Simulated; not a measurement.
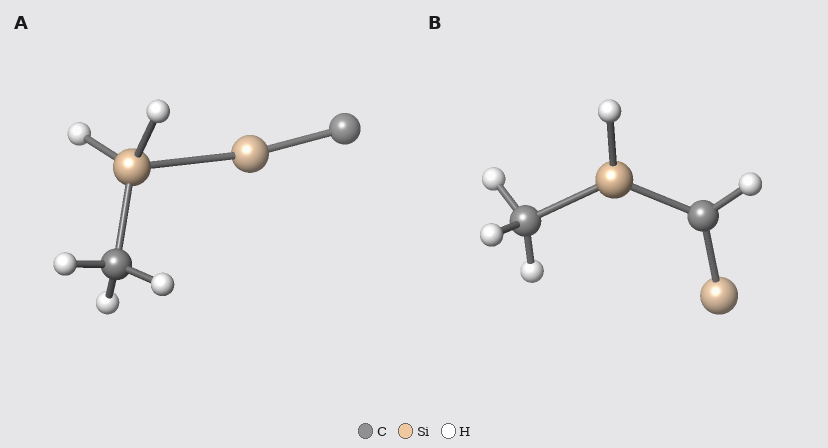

2 stationary structures of one formula. State: charge +1, singlet. Geometries: PBE0-D4/def2-TZVP. Electronic energies: PBE-D4/def2-TZVPP, without zero-point energy. No frequency run is at hand to confirm each as a minimum. Each is one conformer, not always the lowest.

Question: Which structure is the most stable?

Answer: B is lowest; A lies 572.8 kJ/mol above it.

Give E(B) − E(A) in kJ/mol at these levels too: ωB97M-V/def2-TZVPP; PBE-D4/def2-TZVPP; r2SCAN-D4/def2-TZVPP; PBE0-D4/def2-TZVP; B3LYP-D4/def2-TZVPP; PBE0-D4/def2-TZVPP.

| level | E(B) − E(A) (kJ/mol) |
| --- | --- |
| ωB97M-V/def2-TZVPP | −597.7 |
| PBE-D4/def2-TZVPP | −572.8 |
| r2SCAN-D4/def2-TZVPP | −584.5 |
| PBE0-D4/def2-TZVP | −591.9 |
| B3LYP-D4/def2-TZVPP | −583.2 |
| PBE0-D4/def2-TZVPP | −592.8 |

Time and hardware: 12 timed runs behind this (inputs of 9 atoms) needed 2.8 s to 3.4 min of wall time each (median 14 s), on 2 threads of Arm Neoverse V2. The hosts were shared, so the times are rough. The program was a development build.
